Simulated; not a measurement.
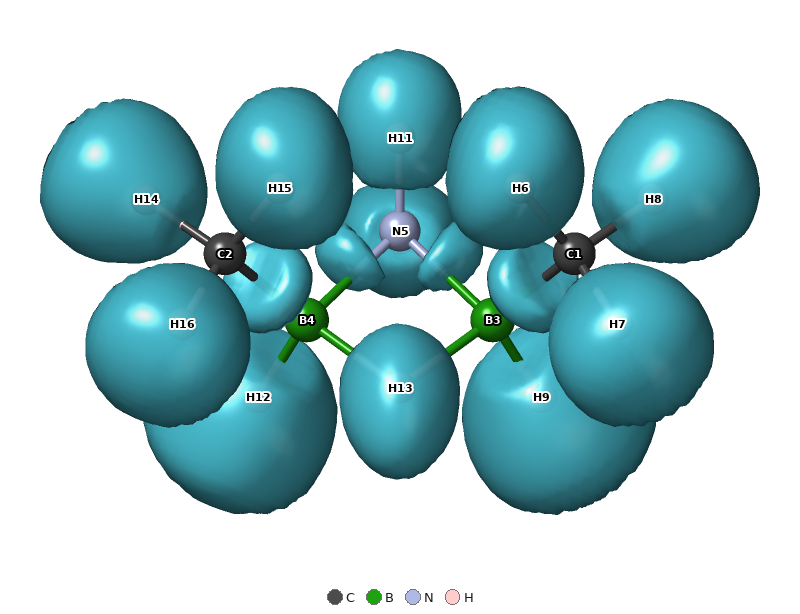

C2H11B2N. Isosurface of the ELF at 0.85 (cyan), seen from one side. Only the valence region is drawn (cores and ρ < 0.01 e/Å³ removed).

Geometry: B3LYP/6-31G*.

All numbers below come from an electronic-structure code, isolated molecule in a Gaussian basis; Kohn-Sham density functional theory, functional PBE0.

```xyz
16

C    -0.7056    2.0931   -1.4829
C    -1.4056   -1.2739   -0.1686
B     0.3336    1.2910   -0.5750
B    -0.0394   -0.5029    0.1253
N     0.8057   -0.0989   -1.1368
H    -1.5098    1.4695   -1.8970
H    -1.1842    2.9054   -0.9228
H    -0.1872    2.5615   -2.3315
H     1.2270    1.8759   -0.0283
H     1.8004   -0.2913   -1.0998
H     0.4206   -0.3703   -2.0372
H     0.6602   -0.8502    1.0358
H    -0.3483    0.7669    0.4664
H    -1.2028   -2.3234   -0.4249
H    -1.9912   -0.8450   -0.9934
H    -2.0561   -1.2885    0.7142
```

Describe the localisation domains.

Answer. The ELF exceeds this value in two regions between bonded B–C atoms (shared pairs), two regions between bonded B–N atoms (shared pairs) and eleven regions around hydrogen nuclei. Profiles from the grid: B–N (1.57 Å): the ELF peaks at about 0.95 between the atoms: a shared but strongly polarised pair. C–B (1.60 Å): the ELF peaks at about 1 between the atoms; localised, covalent bonding.

Run time: the run behind this (16 atoms in its input) took 6.6 s on 2 threads of Arm Neoverse V1. The command was `dft run input.yaml --threads 2 --pin off --max-ram 4350MiB --events-out events.jsonl --progress --plain --runs-dir runs`. The host was shared, so the time is rough. The program was a development build.
